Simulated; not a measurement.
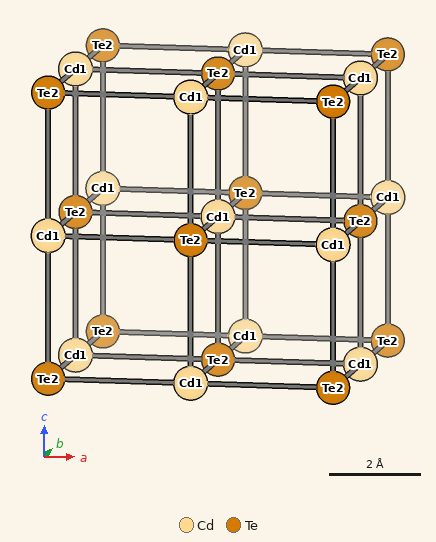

*The structure (ball-and-stick view of the cell 4 times as large as that of the calculation, set on its symmetry axes, seen slightly off an axis; atoms are numbered from 1 in the order of the input). An atom can appear more than once, as a periodic image.*

Near neighbours in the periodic cell (some may lie outside the picture): Cd has 6 Te at 3.20 Å; Te has 6 Cd at 3.20 Å.

# CdTe: single-point calculation

- system: CdTe (Fm-3m, 2 atoms in the cell)
- method: DFT, PBE, plane waves, PAW, no spin polarisation

The structure was built on a prototype by a generator; it need not be a known phase. Figures and captions count atoms from 1; the log counts them from 0 in places.

Input
```yaml
crystal:
  lattice:
    - [0.0, 3.2049986979, 3.2049986979]
    - [3.2049986979, 0.0, 3.2049986979]
    - [3.2049986979, 3.2049986979, 0.0]
  atoms:
    - { symbol: Cd, position: [0.5, 0.5, 0.5] }
    - { symbol: Te, position: [0.0, 0.0, 0.0] }
basis:
  ecutwfc: 420
  ecutrho_ratio: 12
kpoints:
  mp_grid: { grid: [6, 6, 6] }
hamiltonian:
  xc: pbe
scf:
  occupations: { method: gaussian, width: 0.05 }
output:
  forces: true
  stress: true
  write_density: true
  write_potential: true
  elf: true
  volumetric_format: npy
```

Run as:
```bash
dft run input.yaml --threads 4 --pin off --max-ram 8192MiB --backend cpu --events-out ev --progress --plain --runs-dir out
```

Output
```
Engine: dft, aarch64-unknown-linux-gnu
Pseudopotentials: kind: paw
Pseudopotential: Cd, paw, valence charge 20, recommended cutoff 420 eV (normal), Cd.paw
Pseudopotential: Te, paw, valence charge 16, recommended cutoff 420 eV (normal), Te.paw
Functional definition: PBE
  parameter kappa = 0.804
  parameter beta = 0.06672455060314922
  exchange = pbe_x(kappa = kappa, mu = beta*pi^2/3)
  correlation = pbe_c(beta = beta)
Crystal: 2 atoms, lattice volume = 65.844 Å³
Basis set: ecut = 420 eV, 1243 PW (Γ), exchange–correlation on 108×108×108 points (8 copies of the dense FFT grid, shifted against one another)
Bands: 22, of which v1, the nominal top of the filled ones, is band 18 counted from 1 (17 counted from 0)
Symmetry: 48 space group operations
Space group: Fm-3m (ITA 225), of the structure as read, at distance tolerance 4.0e-5 Å
k-points: 16 of 216
Non-local potential: Cd, projectors of the file, l = 0: 3, l = 1: 2, l = 2: 2, l = 3: 1
Non-local potential: Te, projectors of the file, l = 0: 2, l = 1: 2, l = 2: 2, l = 3: 2
PAW form: soft (Blöchl's): semilocal exchange-correlation on the pseudo side does not see the compensation charge
PAW one-centre angular grid: Cd, 590 points (default); XC on 64 Gauss nodes
PAW one-centre angular grid: Te, 590 points (default); XC on 64 Gauss nodes
Initial density: superposition of atomic densities (neutral atoms: chi_scale 0, normalization atom), corrected by the library's trained network
Initial wavefunctions: pseudopotential atomic-orbital guess
Functional: x = pbe(κ = 0.804, μ = 0.2195149727645171), c = pbe(β = 0.06672455060314922)
SCF iter   1: F=—  HF=-15234.824216 eV  |F-HF|=—  |Δ(HF+E_count)|=         —  Δρ=9.70e-4  dr2=1.27e-3  ethr=1.77e-3  ⟨swp⟩=5.6  Hψ=1632  notcnv=0
preconditioner: auto → LDOS  [insulator: Δε(μ)=0.087 eV  Ē_g=10.809 eV  σ=0.050 eV  W_gap=0.64  n_scr=14 (ndim 8)  ℏωp=19.4 eV  f_vac=0.050  D(μ)=1.24/eV (n_scr^D=8)  ε∞_Penn≈4.2  β→1.0]
SCF iter   2: F=—  HF=-15234.824581 eV  |F-HF|=—  |Δ(HF+E_count)|=   3.64e-4  Δρ=2.74e-4  dr2=1.09e-4  ethr=3.52e-6  ⟨swp⟩=2.4  Hψ=636  notcnv=0
SCF iter   3: F=—  HF=-15234.824573 eV  |F-HF|=—  |Δ(HF+E_count)|=   7.85e-6  Δρ=5.74e-5  dr2=2.06e-6  ethr=3.03e-7  ⟨swp⟩=2.0  Hψ=462  notcnv=0
SCF iter   4: F=—  HF=-15234.824536 eV  |F-HF|=—  |Δ(HF+E_count)|=   3.69e-5  Δρ=1.71e-5  dr2=2.44e-7  ethr=5.72e-9  ⟨swp⟩=2.0  Hψ=579  notcnv=0
iter 5 did not close the SCF: its close was put off for the readings that it lacked (scf_convergence_deferred on its scf_iter line)
SCF iter   5: F=-15234.824536 eV  HF=-15234.824536 eV  |F-HF|=2.03e-8  |Δ(HF+E_count)|=   1.17e-7  Δρ=4.37e-6  dr2=5.59e-9  ethr=6.79e-10  ⟨swp⟩=2.0  Hψ=578  notcnv=0
SCF iter   6: F=-15234.824536 eV  HF=-15234.824536 eV  |F-HF|=2.38e-10  |Δ(HF+E_count)|=   2.37e-8  Δρ=1.39e-6  dr2=8.08e-10  ethr=1.55e-11  ⟨swp⟩=5.8  Hψ=2062  notcnv=0
SCF 1 converged in 6 iterations: F = -15234.824536 eV  dr2 = 8.08e-10
  greatest PAW one-centre occupation: 1.000 electrons in one spin orbital (limit 2), on the Cd atom at site 0 (counted from 0), in its partial waves of l = 0
```

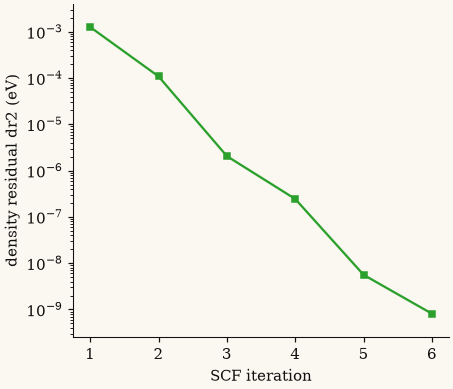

*Convergence of the self-consistent field: density residual dr2 against the SCF iteration.*

The residual falls at every step.

```
SCF converged after 6 iterations
Free energy (F): -15234.824536 eV
Harris-Foulkes:  -15234.824536 eV  (|F-HF|=2.38e-10)
Internal energy: -15234.822846 eV  (E = F + TS)
E sigma→0 (E₀):  -15234.823691 eV
Entropy (-TS):   -0.001690 eV (-0.845 meV/atom)
Fermi energy:    7.945397 eV
--- Per-component energies (eV) ---
  E_band       = -771.780855
  E_kinetic    = 682.441252
  E_local      = -4934.467950  (includes V_loc(G=0)·N_el)
  E_nonlocal   = -276.374640
  E_hartree    = 2500.827513
  E_xc         = -299.016532
  E_vxc        = -323.026700  (∫ρ·V_xc dr)
  E_paw        = -8746.600079  (= ΣΔE_a)
  E_vpaw       = -922.010175  (= ΣTr[D̂ρ^β])
  E_aug_tail   = -0.000001  (compensation charges beyond the density's cutoff)
  E_ewald      = -4161.632410
  E_smearing   = -0.001690  (= −TS)
  E_closure    = -0.000000  (closes the sum)
  Σ components = -15234.824536   (vs F -15234.824536, Δ=0.00e0)
--- Forces (eV/Å), atoms counted from 1 ---
  atom   1  Cd     0.00000000    -0.00000000     0.00000000
  atom   2  Te    -0.00000000     0.00000000    -0.00000000
  max |Σ_I F_I| component: 1.75e-28 eV/Å
--- Stress (GPa, compression-positive) ---
       -4.383002       0.000000       0.000000
        0.000000      -4.383002       0.000000
        0.000000       0.000000      -4.383002
  P = ⅓ Tr σ = -4.3830 GPa (-43.830 kbar)
--- Band table (eV; the first three rows and the last of 16) ---
  k-point 0: bands = ["-94.3179", "-55.3817", "-55.3817", "-55.3817", "-28.0348", "-28.0348", "-28.0329", "-28.0329", "-28.0329", "-2.8938", "-0.2238", "-0.2238", "-0.1966", "-0.1966", "-0.1966", "7.5676", "7.5676", "7.5676", "7.6109", "14.9796", "14.9796", "14.9796"]
  k-point 1: bands = ["-94.3179", "-55.3817", "-55.3817", "-55.3817", "-28.0347", "-28.0347", "-28.0329", "-28.0328", "-28.0328", "-2.7346", "-0.2439", "-0.2439", "-0.2003", "-0.1853", "-0.1853", "5.6581", "7.6215", "7.6215", "9.3948", "13.4286", "13.7806", "13.7806"]
  k-point 2: bands = ["-94.3179", "-55.3818", "-55.3817", "-55.3817", "-28.0347", "-28.0347", "-28.0327", "-28.0326", "-28.0326", "-2.3636", "-0.2868", "-0.2868", "-0.2132", "-0.1590", "-0.1590", "4.1119", "7.7564", "7.7564", "10.4361", "12.2324", "12.4632", "12.4632"]
  k-point 15: bands = ["-94.3179", "-55.3818", "-55.3818", "-55.3817", "-28.0349", "-28.0344", "-28.0329", "-28.0323", "-28.0320", "-2.2449", "-0.2388", "-0.2116", "-0.1557", "-0.1215", "0.2378", "4.9739", "5.1495", "5.7830", "8.9457", "13.3988", "13.4464", "15.4295"]
```

File rho_z.tsv
```
# z_ang	rho[e/angstrom^3]
# format = dft-planar-average/11
# lattice	0.000000000	3.204998698	3.204998698
# lattice	3.204998698	0.000000000	3.204998698
# lattice	3.204998698	3.204998698	0.000000000
# sites	2
# site	48	3.204998698	3.204998698	3.204998698
# site	52	0.000000000	0.000000000	0.000000000
0.000000	8.627024e-1
0.083936	8.485338e-1
0.167872	8.075225e-1
0.251808	7.439194e-1
0.335745	6.641108e-1
0.419681	5.757325e-1
0.503617	4.866579e-1
0.587553	4.040075e-1
0.671489	3.332558e-1
0.755425	2.775853e-1
0.839362	2.376717e-1
0.923298	2.120106e-1
1.007234	1.978951e-1
1.091170	1.928259e-1
1.175106	1.958719e-1
1.259042	2.083916e-1
1.342979	2.334939e-1
1.426915	2.747468e-1
1.510851	3.351860e-1
1.594787	4.164691e-1
1.678723	5.179488e-1
1.762659	6.360536e-1
1.846596	7.640746e-1
1.930532	8.924899e-1
2.014468	1.009922e0
2.098404	1.104593e0
2.182340	1.166166e0
2.266276	1.187536e0
2.350212	1.166166e0
2.434149	1.104593e0
2.518085	1.009922e0
2.602021	8.924899e-1
2.685957	7.640746e-1
2.769893	6.360536e-1
2.853829	5.179488e-1
2.937766	4.164691e-1
3.021702	3.351860e-1
3.105638	2.747468e-1
3.189574	2.334939e-1
3.273510	2.083916e-1
3.357446	1.958719e-1
3.441383	1.928259e-1
3.525319	1.978951e-1
3.609255	2.120106e-1
3.693191	2.376717e-1
3.777127	2.775853e-1
3.861063	3.332558e-1
3.945000	4.040075e-1
4.028936	4.866579e-1
4.112872	5.757325e-1
4.196808	6.641108e-1
4.280744	7.439194e-1
4.364680	8.075225e-1
4.448616	8.485338e-1
```

File v_z.tsv
```
# z_ang	v_es[eV]	v_tot[eV]
# format = dft-planar-average/11
# xc	pbe
# density_cutoff_ev	5040
# datasets	Cd=:simpson_from_first_knot:soft	Te=:simpson_from_first_knot:soft
# lattice	0.000000000	3.204998698	3.204998698
# lattice	3.204998698	0.000000000	3.204998698
# lattice	3.204998698	3.204998698	0.000000000
# sites	2
# site	48	3.204998698	3.204998698	3.204998698
# site	52	0.000000000	0.000000000	0.000000000
0.000000	1.017453e1	5.805019e-1
0.083936	1.008979e1	5.054812e-1
0.167872	9.846577e0	2.917117e-1
0.251808	9.475653e0	-2.860161e-2
0.335745	9.022306e0	-4.092155e-1
0.419681	8.538714e0	-7.987134e-1
0.503617	8.076561e0	-1.147080e0
0.587553	7.680666e0	-1.413151e0
0.671489	7.385067e0	-1.570156e0
0.755425	7.210366e0	-1.609327e0
0.839362	7.161146e0	-1.539141e0
0.923298	7.217407e0	-1.389251e0
1.007234	7.337253e0	-1.207248e0
1.091170	7.471915e0	-1.042652e0
1.175106	7.574238e0	-9.407287e-1
1.259042	7.604669e0	-9.399011e-1
1.342979	7.541067e0	-1.058824e0
1.426915	7.389086e0	-1.285126e0
1.510851	7.180550e0	-1.580077e0
1.594787	6.950133e0	-1.904104e0
1.678723	6.714860e0	-2.237734e0
1.762659	6.483269e0	-2.569819e0
1.846596	6.263088e0	-2.888908e0
1.930532	6.062630e0	-3.181963e0
2.014468	5.891407e0	-3.433418e0
2.098404	5.759471e0	-3.627509e0
2.182340	5.675966e0	-3.750361e0
2.266276	5.647355e0	-3.792381e0
2.350212	5.675966e0	-3.750361e0
2.434149	5.759471e0	-3.627509e0
2.518085	5.891407e0	-3.433418e0
2.602021	6.062630e0	-3.181963e0
2.685957	6.263088e0	-2.888908e0
2.769893	6.483269e0	-2.569819e0
2.853829	6.714860e0	-2.237734e0
2.937766	6.950133e0	-1.904104e0
3.021702	7.180550e0	-1.580077e0
3.105638	7.389086e0	-1.285126e0
3.189574	7.541067e0	-1.058824e0
3.273510	7.604669e0	-9.399011e-1
3.357446	7.574238e0	-9.407287e-1
3.441383	7.471915e0	-1.042652e0
3.525319	7.337253e0	-1.207248e0
3.609255	7.217407e0	-1.389251e0
3.693191	7.161146e0	-1.539141e0
3.777127	7.210366e0	-1.609327e0
3.861063	7.385067e0	-1.570156e0
3.945000	7.680666e0	-1.413151e0
4.028936	8.076561e0	-1.147080e0
4.112872	8.538714e0	-7.987134e-1
4.196808	9.022306e0	-4.092155e-1
4.280744	9.475653e0	-2.860161e-2
4.364680	9.846577e0	2.917117e-1
4.448616	1.008979e1	5.054812e-1
```

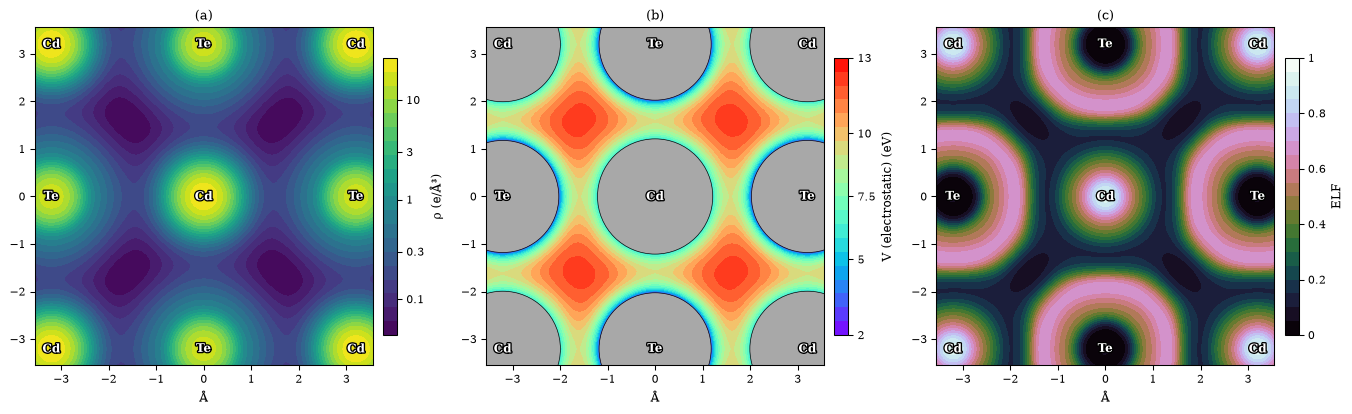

*(a) valence pseudo-density; (b) electrostatic potential (local pseudopotential plus Hartree) felt by an electron; (c) electron localisation function on the (010) plane of the conventional cell. Grey discs, where drawn, cover atomic cores.*

The section cuts through Cd and Te sites. Cd–Te (3.20 Å): ρ is about 0.18 e/Å³ halfway; the ELF peaks at about 0.70 in the valence shell of Te, 1.3 Å from its nucleus, and drops to about 0.15 between the two atoms. Away from the nuclei the density in this plane falls to 0.04 e/Å³ at its lowest. The strong features right at Cd lie inside the PAW spheres (semicore, d or f shells) and say nothing about bonding. Outside the cores the potential energy rises away from the atoms and is highest about 2.2 Å from the nearest atoms; outside the discs it spans about 9 eV, and its zero is arbitrary. In a PAW calculation such maps are meaningful between the atoms, not at the nuclei.

Key numbers

- outcome: converged
- space group (tolerance 0.01 Å): Fm-3m (225)
- electrons treated: 36
- free energy: −15234.8245 eV
- Fermi energy: 7.945 eV
- pressure: −4.38 GPa
- largest force (length of the vector): under 0.001 eV/Å
- hardware: 4 threads of Arm Neoverse V1, 24 GiB of memory available, shared host
- wall time: 0.9 s (CPU time 2.9 s)
- peak memory: 0.46 GiB

Notes

Settings chosen away from the usual ones: basis.ecutrho_ratio = 12.
